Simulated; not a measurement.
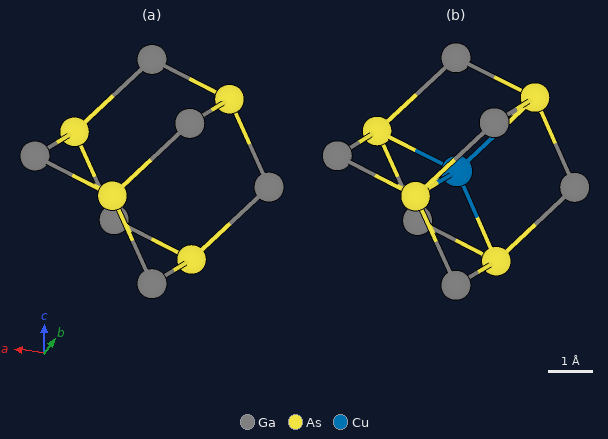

Left: perfect GaAs. Right: the same region with one point defect, after relaxing the atoms in a supercell of 128 sites. The picture is a ball-and-stick view of the atoms within 3.3 Å of one point, seen from a free direction.

Theory: DFT, PBEsol, PAW, plane waves. (plane-wave cutoff 420 eV; k-point mesh 1 × 1 × 1; mesh shifted by (0.25, 0.25, 0.25); no spin polarisation) Fermi-Dirac smearing of 0.01 eV. A uniform background neutralises the charged cell. The axes drawn are those of the host's conventional cell.

> Which defect is it?

An extra copper atom is put between the host's atoms (an interstitial).

The charge state of the cell is +1.

> What does the relaxation do around it?

The Cu atom starts with 4 As at 2.45 Å, 6 Ga at 2.83 Å around its place and ends with 4 As at 2.48 to 2.51 Å, 6 Ga at 2.85 to 2.89 Å. Of the host's atoms, a gallium atom moves furthest from its site, by 0.09 Å.

Limits of the set-up: the cell is charged, on a uniform background, and energies carry no finite-size correction.

The PBEsol relaxation behind this (129 atoms in its input) took 28 s on one NVIDIA GB300 GPU, with 8 threads of Arm Neoverse V2. The command was `dft run in.yaml --threads 8 --pin off --max-ram 118750MiB --runs-dir r --events-out ev --progress --plain --backend cuda --devices 0,`. The machine was shared, so the time is rough. The program was a development build.
